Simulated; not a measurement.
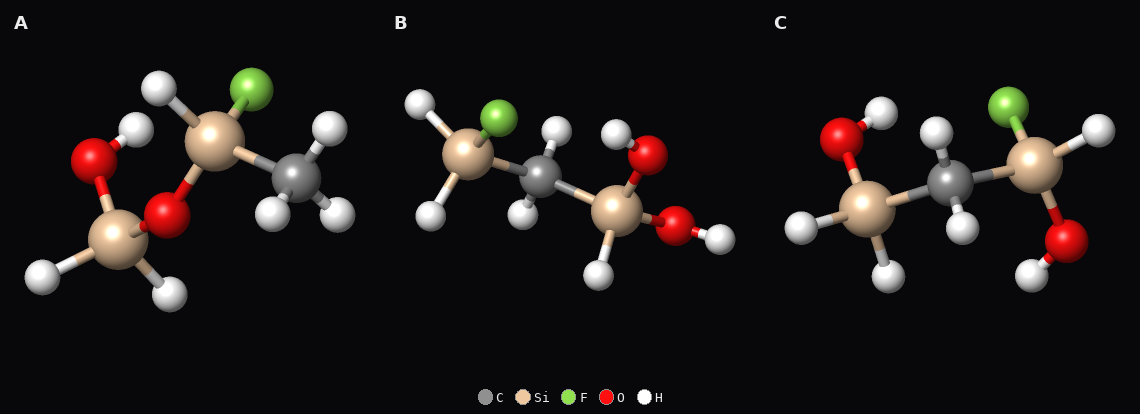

Source: calculation with the program.

**Which panel belongs to which SMILES?**
(1) C[Si@@H](F)O[SiH2]O
(2) O[SiH2]C[Si@@H](O)F
(3) O[SiH](O)C[SiH2]F

A is (1), B is (3), C is (2).

Cost: 3 timed runs behind this (inputs of 13 atoms) took 15 to 36 s of wall time each, on one NVIDIA H100 GPU, with 2 threads of AMD EPYC 7R13. The hosts and some GPUs were shared, so the times are rough. The program was a development build.
